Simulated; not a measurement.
# RbIr: from a guess to a relaxed structure, part 2 of 3

The task: take a trial cell of RbIr to zero force and stress.

DFT PBE, scalar-relativistic, plane waves, PAW. The steps go on from the part before.

## (3) Rough relaxation on the coarse mesh

input.yaml

```yaml
crystal:
  lattice:
    - [3.40237433, 0.0, 0.0]
    - [-1.70118716, 2.9465426, 0.0]
    - [0.0, 0.0, 6.77207937]
  atoms:
    - { symbol: Rb, position: [0.0, 0.0, 0.0] }
    - { symbol: Ir, position: [0.0, 0.0, 0.5] }
basis:
  ecutwfc: 420
kpoints:
  mp_grid: { grid: [6, 6, 4] }
hamiltonian:
  xc: pbe
scf:
  occupations: { method: gaussian, width: 0.1 }
  lower_state_search: "off"
output:
  forces: true
  stress: true
  eigenvalues: true
relax:
  adjacent_minimum: "off"
  f_tol: 0.04
  max_steps: 70
  cell: { stress_tol: 0.4 }
```

Run with:

```
dft run input.yaml --threads 1 --pin off --max-ram 2048MiB --backend cpu --events-out ev --progress --plain --runs-dir out
```

What it wrote:

```text
Warning: RAYON_NUM_THREADS=1 ignored (pool sized by the plan → 1); use --threads N
Engine: dft, aarch64-unknown-linux-gnu
Pseudopotentials: kind: paw
Pseudopotential: Rb, paw, valence charge 9, recommended cutoff 420 eV (normal), Rb.paw
Pseudopotential: Ir, paw, valence charge 17, recommended cutoff 420 eV (normal), Ir.paw
Functional definition: PBE
  parameter kappa = 0.804
  parameter beta = 0.06672455060314922
  exchange = pbe_x(kappa = kappa, mu = beta*pi^2/3)
  correlation = pbe_c(beta = beta)
Crystal: 2 atoms, lattice volume = 67.892 Å³
Basis set: ecut = 420 eV, 1343 PW (Γ), exchange–correlation on 48×48×96 points (8 copies of the dense FFT grid, shifted against one another)
Bands: 17, of which v1, the nominal top of the filled ones, is band 13 counted from 1 (12 counted from 0)
Symmetry: 24 space group operations
Space group: P6/mmm (ITA 191), of the structure as read, at distance tolerance 4.1e-5 Å
k-points: 21 of 144
Non-local potential: Rb, projectors of the file, l = 0: 3, l = 1: 2, l = 2: 2
Non-local potential: Ir, projectors of the file, l = 0: 3, l = 1: 2, l = 2: 2, l = 3: 1
PAW form: soft (Blöchl's): semilocal exchange-correlation on the pseudo side does not see the compensation charge
PAW one-centre angular grid: Rb, 110 points (default); XC on 64 Gauss nodes
PAW one-centre angular grid: Ir, 590 points (default); XC on 64 Gauss nodes
Initial density: superposition of atomic densities (neutral atoms: chi_scale 0, normalization atom), corrected by the library's trained network
Initial wavefunctions: pseudopotential atomic-orbital guess
Functional: x = pbe(κ = 0.804, μ = 0.2195149727645171), c = pbe(β = 0.06672455060314922)
SCF iter   1: F=—  HF=-15198.808804 eV  |F-HF|=—  |Δ(HF+E_count)|=         —  Δρ=5.25e-3  dr2=1.09e-2  ethr=1.77e-3  ⟨swp⟩=6.0  Hψ=1893  notcnv=0
preconditioner: auto → none  [insulator: Δε(μ)=0.113 eV  Ē_g=7.900 eV  σ=0.100 eV  W_gap=0.50  n_scr=10 (ndim 8)  ℏωp=18.0 eV  f_vac=0.000  D(μ)=4.50/eV (n_scr^D=36)  ε∞_Penn≈6.2]
SCF iter   2: F=—  HF=-15198.808839 eV  |F-HF|=—  |Δ(HF+E_count)|=   3.56e-5  Δρ=2.94e-3  dr2=2.74e-3  ethr=4.19e-5  ⟨swp⟩=2.4  Hψ=710  notcnv=0
SCF iter   3: F=—  HF=-15198.809049 eV  |F-HF|=—  |Δ(HF+E_count)|=   2.10e-4  Δρ=6.10e-4  dr2=1.95e-4  ethr=1.05e-5  ⟨swp⟩=1.8  Hψ=424  notcnv=0
SCF iter   4: F=—  HF=-15198.809069 eV  |F-HF|=—  |Δ(HF+E_count)|=   2.02e-5  Δρ=2.75e-4  dr2=2.93e-5  ethr=7.48e-7  ⟨swp⟩=2.3  Hψ=539  notcnv=0
SCF iter   5: F=—  HF=-15198.809070 eV  |F-HF|=—  |Δ(HF+E_count)|=   7.50e-7  Δρ=4.79e-5  dr2=4.98e-7  ethr=1.13e-7  ⟨swp⟩=1.9  Hψ=487  notcnv=0
SCF iter   6: F=-15198.809070 eV  HF=-15198.809070 eV  |F-HF|=4.30e-8  |Δ(HF+E_count)|=   4.26e-7  Δρ=1.06e-5  dr2=7.77e-8  ethr=3.85e-10  ⟨swp⟩=7.0  Hψ=1803  notcnv=0
SCF 1 converged in 6 iterations: F = -15198.809070 eV  dr2 = 7.77e-8
relax step   1: F+E_penalty+E_count = -15198.80907043 eV  Δ(F+E_penalty+E_count) = +0.000e0 eV  max|allowed force component| = 1.438e-32 eV/Å  Δτ_max = 0.0000 Å  P = -9.432 GPa  Ω = 67.892 Å³  (6 SCF iters, dr2 threshold 1.00e-7 eV, accepted)
Crystal: 2 atoms, lattice volume = 59.123 Å³
Basis set: ecut = 420 eV, 1173 PW (Γ), exchange–correlation on 48×48×96 points (8 copies of the dense FFT grid, shifted against one another)
Initial density: handed on by an earlier stage of this run
Initial wavefunctions: those handed on with the density
iter 1 solved again at ethr=1.39e-3 eV; its pass at ethr=3.10e-3 eV (dr2=3.60e-1 eV) is discarded
SCF iter   1: F=—  HF=-15199.385195 eV  |F-HF|=—  |Δ(HF+E_count)|=         —  Δρ=1.58e-2  dr2=3.64e-1  ethr=1.39e-3  ⟨swp⟩=1.0  Hψ=2270  notcnv=0
preconditioner: auto → Kerker (q_TF=auto, 2.379 Å⁻¹)  [metal: Δε(μ)=0.018 eV  Ē_g=8.208 eV  σ=0.100 eV  W_gap=0.10  n_scr=10 (ndim 8)  ℏωp=19.3 eV  f_vac=0.000  D(μ)=2.57/eV (n_scr^D=22)]
SCF iter   2: F=—  HF=-15199.348891 eV  |F-HF|=—  |Δ(HF+E_count)|=   3.63e-2  Δρ=8.29e-3  dr2=1.28e-1  ethr=1.39e-3  ⟨swp⟩=1.0  Hψ=357  notcnv=0
SCF iter   3: F=—  HF=-15199.329669 eV  |F-HF|=—  |Δ(HF+E_count)|=   1.92e-2  Δρ=3.01e-3  dr2=1.65e-2  ethr=4.91e-4  ⟨swp⟩=1.3  Hψ=369  notcnv=0
SCF iter   4: F=—  HF=-15199.326671 eV  |F-HF|=—  |Δ(HF+E_count)|=   3.00e-3  Δρ=2.25e-3  dr2=3.36e-3  ethr=6.34e-5  ⟨swp⟩=1.6  Hψ=416  notcnv=0
SCF iter   5: F=—  HF=-15199.325809 eV  |F-HF|=—  |Δ(HF+E_count)|=   8.62e-4  Δρ=7.72e-4  dr2=5.17e-4  ethr=1.29e-5  ⟨swp⟩=1.3  Hψ=364  notcnv=0
SCF iter   6: F=—  HF=-15199.325704 eV  |F-HF|=—  |Δ(HF+E_count)|=   1.06e-4  Δρ=3.18e-4  dr2=1.11e-4  ethr=1.99e-6  ⟨swp⟩=2.1  Hψ=484  notcnv=0
SCF iter   7: F=—  HF=-15199.325672 eV  |F-HF|=—  |Δ(HF+E_count)|=   3.22e-5  Δρ=5.77e-5  dr2=4.11e-6  ethr=4.29e-7  ⟨swp⟩=2.2  Hψ=470  notcnv=0
SCF iter   8: F=-15199.325673 eV  HF=-15199.325672 eV  |F-HF|=2.34e-8  |Δ(HF+E_count)|=   9.49e-7  Δρ=2.34e-5  dr2=1.96e-7  ethr=7.69e-10  ⟨swp⟩=5.0  Hψ=1896  notcnv=0
SCF 2 converged in 8 iterations: F = -15199.325673 eV  dr2 = 1.96e-7
relax step   2: F+E_penalty+E_count = -15199.32567251 eV  Δ(F+E_penalty+E_count) = -5.166e-1 eV  max|allowed force component| = 2.748e-29 eV/Å  Δτ_max = 0.0000 Å  P = -9.218 GPa  Ω = 59.123 Å³  energy of the carried Pulay correction = +7.990e-4 eV  (8 SCF iters, dr2 threshold 2.00e-7 eV, accepted)
Crystal: 2 atoms, lattice volume = 51.593 Å³
Basis set: ecut = 420 eV, 1017 PW (Γ), exchange–correlation on 48×48×96 points (8 copies of the dense FFT grid, shifted against one another)
SCF iter   1: F=—  HF=-15199.827937 eV  |F-HF|=—  |Δ(HF+E_count)|=         —  Δρ=2.26e-2  dr2=8.81e-1  ethr=3.10e-3  ⟨swp⟩=6.0  Hψ=1905  notcnv=0
preconditioner: auto → Kerker (q_TF=auto, 2.434 Å⁻¹)  [metal: Δε(μ)=0.056 eV  Ē_g=8.627 eV  σ=0.100 eV  W_gap=0.29  n_scr=10 (ndim 8)  ℏωp=20.7 eV  f_vac=0.000  D(μ)=1.95/eV (n_scr^D=22)]
SCF iter   2: F=—  HF=-15199.770169 eV  |F-HF|=—  |Δ(HF+E_count)|=   5.78e-2  Δρ=1.07e-2  dr2=1.97e-1  ethr=3.10e-3  ⟨swp⟩=1.0  Hψ=525  notcnv=0
SCF iter   3: F=—  HF=-15199.745937 eV  |F-HF|=—  |Δ(HF+E_count)|=   2.42e-2  Δρ=4.13e-3  dr2=4.29e-2  ethr=7.59e-4  ⟨swp⟩=1.1  Hψ=360  notcnv=0
SCF iter   4: F=—  HF=-15199.740676 eV  |F-HF|=—  |Δ(HF+E_count)|=   5.26e-3  Δρ=1.91e-3  dr2=1.01e-2  ethr=1.65e-4  ⟨swp⟩=1.0  Hψ=374  notcnv=0
SCF iter   5: F=—  HF=-15199.738653 eV  |F-HF|=—  |Δ(HF+E_count)|=   2.02e-3  Δρ=6.31e-4  dr2=9.61e-4  ethr=3.89e-5  ⟨swp⟩=1.1  Hψ=359  notcnv=0
SCF iter   6: F=—  HF=-15199.738442 eV  |F-HF|=—  |Δ(HF+E_count)|=   2.10e-4  Δρ=6.58e-4  dr2=1.43e-4  ethr=3.70e-6  ⟨swp⟩=1.9  Hψ=455  notcnv=0
SCF iter   7: F=—  HF=-15199.738413 eV  |F-HF|=—  |Δ(HF+E_count)|=   2.90e-5  Δρ=2.09e-4  dr2=8.80e-5  ethr=5.51e-7  ⟨swp⟩=2.5  Hψ=639  notcnv=0
SCF iter   8: F=—  HF=-15199.738399 eV  |F-HF|=—  |Δ(HF+E_count)|=   1.39e-5  Δρ=4.92e-5  dr2=9.60e-7  ethr=3.39e-7  ⟨swp⟩=1.9  Hψ=400  notcnv=0
SCF iter   9: F=-15199.738399 eV  HF=-15199.738399 eV  |F-HF|=9.58e-8  |Δ(HF+E_count)|=   1.60e-7  Δρ=1.28e-5  dr2=1.33e-7  ethr=7.69e-10  ⟨swp⟩=6.8  Hψ=1779  notcnv=0
SCF 3 converged in 9 iterations: F = -15199.738399 eV  dr2 = 1.33e-7
relax step   3: F+E_penalty+E_count = -15199.73839924 eV  Δ(F+E_penalty+E_count) = -4.127e-1 eV  max|allowed force component| = 8.217e-32 eV/Å  Δτ_max = 0.0000 Å  P = -7.343 GPa  Ω = 51.593 Å³  energy of the carried Pulay correction = +1.624e-3 eV  (9 SCF iters, dr2 threshold 2.00e-7 eV, accepted)
Crystal: 2 atoms, lattice volume = 44.861 Å³
Basis set: ecut = 420 eV, 861 PW (Γ), exchange–correlation on 48×48×96 points (8 copies of the dense FFT grid, shifted against one another)
SCF iter   1: F=—  HF=-15200.103666 eV  |F-HF|=—  |Δ(HF+E_count)|=         —  Δρ=3.01e-2  dr2=1.51e0  ethr=3.10e-3  ⟨swp⟩=6.3  Hψ=1976  notcnv=0
preconditioner: auto → Kerker (q_TF=auto, 2.491 Å⁻¹)  [metal: Δε(μ)=0.020 eV  Ē_g=9.138 eV  σ=0.100 eV  W_gap=0.11  n_scr=10 (ndim 8)  ℏωp=22.2 eV  f_vac=0.000  D(μ)=1.76/eV (n_scr^D=10)]
SCF iter   2: F=—  HF=-15199.987022 eV  |F-HF|=—  |Δ(HF+E_count)|=   1.17e-1  Δρ=1.64e-2  dr2=6.03e-1  ethr=3.10e-3  ⟨swp⟩=1.0  Hψ=525  notcnv=0
preconditioner: auto → none  [insulator: Δε(μ)=0.148 eV  Ē_g=9.177 eV  σ=0.100 eV  W_gap=0.67  n_scr=10 (ndim 8)  ℏωp=22.2 eV  f_vac=0.000  D(μ)=1.05/eV (n_scr^D=2)  ε∞_Penn≈6.8]
SCF iter   3: F=—  HF=-15199.950833 eV  |F-HF|=—  |Δ(HF+E_count)|=   3.62e-2  Δρ=5.30e-3  dr2=3.79e-2  ethr=2.32e-3  ⟨swp⟩=2.0  Hψ=433  notcnv=0
SCF iter   4: F=—  HF=-15199.939357 eV  |F-HF|=—  |Δ(HF+E_count)|=   1.15e-2  Δρ=3.21e-3  dr2=1.42e-2  ethr=1.46e-4  ⟨swp⟩=2.3  Hψ=618  notcnv=0
SCF iter   5: F=—  HF=-15199.935530 eV  |F-HF|=—  |Δ(HF+E_count)|=   3.83e-3  Δρ=7.80e-4  dr2=9.15e-4  ethr=5.46e-5  ⟨swp⟩=2.0  Hψ=450  notcnv=0
SCF iter   6: F=—  HF=-15199.935390 eV  |F-HF|=—  |Δ(HF+E_count)|=   1.40e-4  Δρ=4.32e-4  dr2=2.58e-4  ethr=3.52e-6  ⟨swp⟩=1.0  Hψ=372  notcnv=0
SCF iter   7: F=—  HF=-15199.935354 eV  |F-HF|=—  |Δ(HF+E_count)|=   3.59e-5  Δρ=1.78e-4  dr2=3.45e-5  ethr=9.93e-7  ⟨swp⟩=2.0  Hψ=427  notcnv=0
SCF iter   8: F=—  HF=-15199.935340 eV  |F-HF|=—  |Δ(HF+E_count)|=   1.42e-5  Δρ=2.18e-5  dr2=4.19e-7  ethr=1.33e-7  ⟨swp⟩=1.6  Hψ=385  notcnv=0
SCF iter   9: F=-15199.935340 eV  HF=-15199.935340 eV  |F-HF|=4.96e-8  |Δ(HF+E_count)|=   8.75e-8  Δρ=6.64e-6  dr2=5.50e-8  ethr=7.69e-10  ⟨swp⟩=6.1  Hψ=1566  notcnv=0
SCF 4 converged in 9 iterations: F = -15199.935340 eV  dr2 = 5.50e-8
relax step   4: F+E_penalty+E_count = -15199.93533956 eV  Δ(F+E_penalty+E_count) = -1.969e-1 eV  max|allowed force component| = 2.465e-32 eV/Å  Δτ_max = 0.0000 Å  P = -0.393 GPa  Ω = 44.861 Å³  energy of the carried Pulay correction = +2.454e-3 eV  (9 SCF iters, dr2 threshold 2.00e-7 eV, accepted)
Crystal: 2 atoms, lattice volume = 44.493 Å³
iter 1 solved again at ethr=2.91e-6 eV; its pass at ethr=3.10e-3 eV (dr2=7.57e-4 eV) is discarded
SCF iter   1: F=—  HF=-15199.936258 eV  |F-HF|=—  |Δ(HF+E_count)|=         —  Δρ=1.16e-3  dr2=6.60e-4  ethr=2.91e-6  ⟨swp⟩=2.0  Hψ=2397  notcnv=0
preconditioner: auto → Kerker (q_TF=auto, 2.495 Å⁻¹)  [metal: Δε(μ)=0.027 eV  Ē_g=9.270 eV  σ=0.100 eV  W_gap=0.15  n_scr=10 (ndim 8)  ℏωp=22.3 eV  f_vac=0.000  D(μ)=2.30/eV (n_scr^D=22)]
SCF iter   2: F=—  HF=-15199.936100 eV  |F-HF|=—  |Δ(HF+E_count)|=   1.58e-4  Δρ=5.70e-4  dr2=1.71e-4  ethr=2.54e-6  ⟨swp⟩=1.1  Hψ=359  notcnv=0
SCF iter   3: F=—  HF=-15199.936041 eV  |F-HF|=—  |Δ(HF+E_count)|=   5.88e-5  Δρ=1.82e-4  dr2=1.37e-5  ethr=6.57e-7  ⟨swp⟩=2.6  Hψ=542  notcnv=0
SCF iter   4: F=—  HF=-15199.936038 eV  |F-HF|=—  |Δ(HF+E_count)|=   2.83e-6  Δρ=4.98e-5  dr2=1.84e-6  ethr=5.26e-8  ⟨swp⟩=2.3  Hψ=554  notcnv=0
SCF iter   5: F=—  HF=-15199.936038 eV  |F-HF|=—  |Δ(HF+E_count)|=   1.09e-7  Δρ=1.59e-5  dr2=2.65e-7  ethr=7.07e-9  ⟨swp⟩=2.5  Hψ=528  notcnv=0
SCF iter   6: F=-15199.936038 eV  HF=-15199.936038 eV  |F-HF|=4.03e-8  |Δ(HF+E_count)|=   1.98e-8  Δρ=4.78e-6  dr2=4.89e-8  ethr=7.69e-10  ⟨swp⟩=4.9  Hψ=1314  notcnv=0
SCF 5 converged in 6 iterations: F = -15199.936038 eV  dr2 = 4.89e-8
relax step   5: F+E_penalty+E_count = -15199.93603818 eV  Δ(F+E_penalty+E_count) = -6.986e-4 eV  max|allowed force component| = 6.885e-30 eV/Å  Δτ_max = 0.0000 Å  P = +0.195 GPa  Ω = 44.493 Å³  energy of the carried Pulay correction = +2.484e-3 eV  (6 SCF iters, dr2 threshold 2.00e-7 eV, accepted)
Crystal: 2 atoms, lattice volume = 44.606 Å³
iter 1 solved again at ethr=1.25e-7 eV; its pass at ethr=3.10e-3 eV (dr2=3.26e-5 eV) is discarded
SCF iter   1: F=—  HF=-15199.936524 eV  |F-HF|=—  |Δ(HF+E_count)|=         —  Δρ=4.51e-4  dr2=9.18e-5  ethr=1.25e-7  ⟨swp⟩=3.0  Hψ=2350  notcnv=0
eigensolver tolerance schedule calibrated: the retry pair's looser diagonalisation under-reported the residual by θ = 0.65 (0.15/decade); ethr = c·dr2/N_el runs at the constant in force after the calibration composes with the one it found (an armed cap, an earlier calibration), c = 4.6e-2
preconditioner: auto → Kerker (q_TF=auto, 2.494 Å⁻¹)  [metal: Δε(μ)=0.026 eV  Ē_g=9.260 eV  σ=0.100 eV  W_gap=0.14  n_scr=10 (ndim 8)  ℏωp=22.2 eV  f_vac=0.000  D(μ)=2.49/eV (n_scr^D=24)]
SCF iter   2: F=—  HF=-15199.936500 eV  |F-HF|=—  |Δ(HF+E_count)|=   2.41e-5  Δρ=2.22e-4  dr2=2.44e-5  ethr=1.25e-7  ⟨swp⟩=2.7  Hψ=582  notcnv=0
SCF iter   3: F=—  HF=-15199.936492 eV  |F-HF|=—  |Δ(HF+E_count)|=   7.92e-6  Δρ=6.60e-5  dr2=1.85e-6  ethr=4.36e-8  ⟨swp⟩=2.0  Hψ=541  notcnv=0
SCF iter   4: F=—  HF=-15199.936492 eV  |F-HF|=—  |Δ(HF+E_count)|=   3.73e-7  Δρ=1.84e-5  dr2=2.70e-7  ethr=3.30e-9  ⟨swp⟩=2.2  Hψ=558  notcnv=0
SCF iter   5: F=-15199.936492 eV  HF=-15199.936492 eV  |F-HF|=1.57e-8  |Δ(HF+E_count)|=   1.63e-8  Δρ=6.43e-6  dr2=3.65e-8  ethr=3.57e-10  ⟨swp⟩=5.0  Hψ=1387  notcnv=0
SCF 6 converged in 5 iterations: F = -15199.936492 eV  dr2 = 3.65e-8
relax step   6: F+E_penalty+E_count = -15199.93649200 eV  Δ(F+E_penalty+E_count) = -4.538e-4 eV  max|allowed force component| = 1.666e-29 eV/Å  Δτ_max = 0.0000 Å  P = +0.014 GPa  Ω = 44.606 Å³  energy of the carried Pulay correction = +2.477e-3 eV  (5 SCF iters, dr2 threshold 2.00e-7 eV, accepted)
Basis set: ecut = 420 eV, 861 PW (Γ), exchange–correlation on 40×40×90 points (8 copies of the dense FFT grid, shifted against one another)
Initial wavefunctions: pseudopotential atomic-orbital guess (no wavefunctions were taken with the density)
iter 1 solved again at ethr=4.63e-6 eV; its pass at ethr=3.10e-3 eV (dr2=1.20e-3 eV) is discarded
SCF iter   1: F=—  HF=-15199.933758 eV  |F-HF|=—  |Δ(HF+E_count)|=         —  Δρ=6.08e-4  dr2=2.19e-5  ethr=4.63e-6  ⟨swp⟩=3.2  Hψ=2840  notcnv=0
preconditioner: auto → Kerker (q_TF=auto, 2.494 Å⁻¹)  [metal: Δε(μ)=0.026 eV  Ē_g=9.260 eV  σ=0.100 eV  W_gap=0.14  n_scr=10 (ndim 8)  ℏωp=22.2 eV  f_vac=0.000  D(μ)=2.44/eV (n_scr^D=24)]
SCF iter   2: F=—  HF=-15199.933768 eV  |F-HF|=—  |Δ(HF+E_count)|=   9.87e-6  Δρ=3.13e-4  dr2=5.50e-6  ethr=8.41e-8  ⟨swp⟩=2.1  Hψ=572  notcnv=0
SCF iter   3: F=—  HF=-15199.933781 eV  |F-HF|=—  |Δ(HF+E_count)|=   1.28e-5  Δρ=1.68e-5  dr2=6.31e-8  ethr=2.12e-8  ⟨swp⟩=2.0  Hψ=614  notcnv=0
SCF iter   4: F=—  HF=-15199.933778 eV  |F-HF|=—  |Δ(HF+E_count)|=   2.99e-6  Δρ=5.05e-6  dr2=8.46e-9  ethr=2.43e-10  ⟨swp⟩=2.0  Hψ=452  notcnv=0
SCF iter   5: F=—  HF=-15199.933778 eV  |F-HF|=—  |Δ(HF+E_count)|=  6.44e-10  Δρ=1.55e-6  dr2=2.58e-9  ethr=4.92e-12  ⟨swp⟩=5.4  Hψ=1409  notcnv=0
SCF iter   6: F=-15199.933778 eV  HF=-15199.933778 eV  |F-HF|=3.57e-10  |Δ(HF+E_count)|=  5.20e-10  Δρ=4.48e-7  dr2=4.35e-10  ethr=4.92e-12  ⟨swp⟩=4.0  Hψ=1134  notcnv=0
SCF 7 converged in 6 iterations: F = -15199.933778 eV  dr2 = 4.35e-10
relax step   7: F+E_penalty+E_count = -15199.93377807 eV  Δ(F+E_penalty+E_count) = +2.714e-3 eV  max|allowed force component| = 1.959e-29 eV/Å  Δτ_max = 0.0000 Å  P = +0.000 GPa  Ω = 44.606 Å³  stress off target by 4.90e-2 GPa  SCF on the basis re-selected at this cell (its energy is not comparable with the rows above)  (6 SCF iters)
basis re-selected at this cell: Δ(F+E_penalty+E_count) = +2.714e-3 eV, ΔP = -0.014 GPa vs the last step (what re-selecting the basis moved, of the pressure what is left beyond the Pulay correction that the steps carried, after the strain that the cell walked since its last selection, with what the two solves' SCF thresholds leave and, on support functions, any second-order correction that the steps lacked; it is no measure of the basis error at this ecutwfc). The dense FFT grid was sized anew with the basis: this SCF ran on 20×20×45 points, the steps before it on 24×24×48, so part of this shift can come from that change (see relax.cell in the input reference). This SCF's stress stands 4.90e-2 GPa from its target on what of the cell is left free (relax.cell.stress_tol is 4.00e-1 GPa) and its largest allowed force component is 1.96e-29 eV/Å (relax.f_tol is 4.00e-2 eV/Å): within both
SCF converged after 6 iterations
Free energy (F): -15199.933778 eV
Harris-Foulkes:  -15199.933778 eV  (|F-HF|=3.57e-10)
Internal energy: -15199.921534 eV  (E = F + TS)
E sigma→0 (E₀):  -15199.927656 eV
Entropy (-TS):   -0.012244 eV (-6.122 meV/atom)
Fermi energy:    13.981667 eV
--- Per-component energies (eV) ---
  E_band       = -272.763312
  E_kinetic    = 816.046805
  E_local      = -2411.050053  (includes V_loc(G=0)·N_el)
  E_nonlocal   = 247.668462
  E_hartree    = 889.985252
  E_xc         = -398.089218
  E_vxc        = -436.385029  (∫ρ·V_xc dr)
  E_paw        = -11841.503726  (= ΣΔE_a)
  E_vpaw       = -269.014637  (= ΣTr[D̂ρ^β])
  E_aug_tail   = 0.000065  (compensation charges beyond the density's cutoff)
  E_ewald      = -2502.979121
  E_smearing   = -0.012244  (= −TS)
  E_closure    = 0.000000  (closes the sum)
  Σ components = -15199.933778   (vs F -15199.933778, Δ=0.00e0)
--- Forces (eV/Å), atoms counted from 1 ---
  atom   1  Rb    -0.00000000     0.00000000     0.00000000
  atom   2  Ir     0.00000000     0.00000000     0.00000000
  max |Σ_I F_I| component: 3.68e-29 eV/Å
--- Stress (GPa, compression-positive) ---
        0.024772       0.000000      -0.000000
        0.000000       0.024772      -0.000000
       -0.000000      -0.000000      -0.048974
  P = ⅓ Tr σ = 0.0002 GPa (0.002 kbar)
--- Band table (eV; the first three rows and the last of 21) ---
  k-point 0: bands = ["-77.4687", "-34.3807", "-34.3807", "-33.9234", "-16.5520", "-0.2260", "2.2837", "2.2837", "7.4713", "11.1854", "12.0626", "12.0626", "14.1341", "14.1341", "15.2475", "15.6324", "19.3129"]
  k-point 1: bands = ["-77.4687", "-34.3807", "-34.3807", "-33.9235", "-16.5501", "-0.2928", "2.2828", "2.2828", "7.6883", "11.5498", "12.0636", "12.0636", "14.1554", "14.1554", "14.3047", "15.7307", "19.3022"]
  k-point 2: bands = ["-77.4687", "-34.3807", "-34.3807", "-33.9235", "-16.5482", "-0.3574", "2.2818", "2.2818", "7.9015", "12.0647", "12.0647", "12.5618", "12.8763", "14.1769", "14.1769", "15.6710", "19.2916"]
  k-point 20: bands = ["-77.4519", "-34.5667", "-34.5667", "-33.8853", "-15.1937", "-1.3866", "-1.3866", "1.0422", "11.6090", "11.6090", "11.9791", "11.9791", "13.5812", "16.4813", "16.4813", "18.8262", "19.2417"]
--- Relaxed structure (6 steps of the walk, 6 accepted, 1 SCFs on fresh bases) ---
  F+E_penalty+E_count = -15199.93377807 eV   max|allowed force component| = 1.959e-29 eV/Å   (the final SCF, on the basis selected at the relaxed cell)
  cell:  # Å, volume = 44.6064 Å³
    - [2.9253566903159984, -2.4820248033523438e-9, 0.0]
    - [-1.4626783430085026, 2.533433210185434, 0.0]
    - [0.0, 0.0, 6.018790673732171]
  atoms:
    - { symbol: Rb, position: [3.8598445388172484e-36, 6.8085797728238655e-37, 0.0] }
    - { symbol: Ir, position: [-3.8598445388172484e-36, -6.8085797728238655e-37, 0.5] }
```

Run time: 18 s. Hardware: 1 thread of Arm Neoverse N1, shared host; peak memory 0.36 GiB.

Step by step:

```
step  E - E(step 1) (eV/cell)  largest force component (eV/Å)  pressure (GPa)  volume (Å³)
   1                   0.0000                          0.0000           -9.43        67.89
   2                  -0.5166                          0.0000           -9.22        59.12
   3                  -0.9293                          0.0000           -7.34        51.59
   4                  -1.1263                          0.0000           -0.39        44.86
   5                  -1.1270                          0.0000            0.20        44.49
   6                  -1.1274                          0.0000            0.01        44.61
   7                  -1.1247                          0.0000            0.00        44.61
```

Step 1 is the start. Step 7 repeats the geometry before it on a plane-wave basis chosen anew for that cell, so its energy need not be comparable with the rows above.

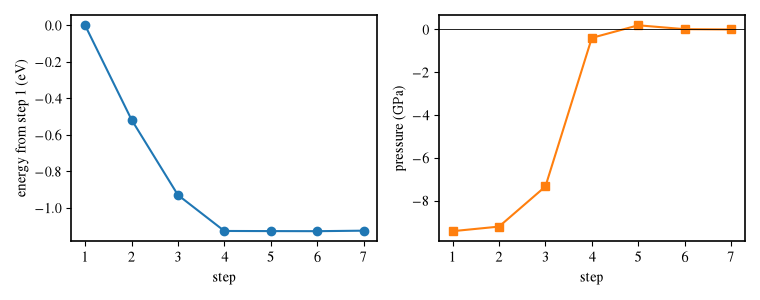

Energy and pressure along the relaxation.

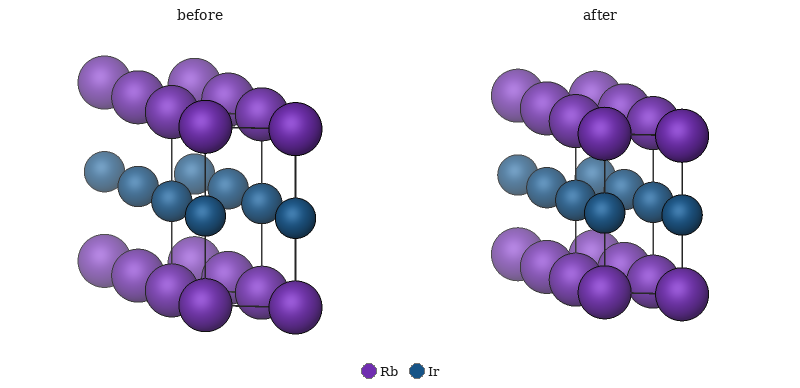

The structure before (left) and after (right) the relaxation, drawn at the same scale.

|  | before | after | change |
| --- | --- | --- | --- |
| a (Å) | 3.402 | 2.925 | -14.0 % |
| b (Å) | 3.402 | 2.925 | -14.0 % |
| c (Å) | 6.772 | 6.019 | -11.1 % |
| volume (Å³/atom) | 33.95 | 22.30 | -34.3 % |
| shortest distance (Å) | 3.386 | 2.925 | -13.6 % |
| space group (0.01 Å) | P6/mmm | P6/mmm | same |

Forces and stress were held to the start's 24 operations: a distortion of lower symmetry was not tested.

(Continued in part 3 of 3.)
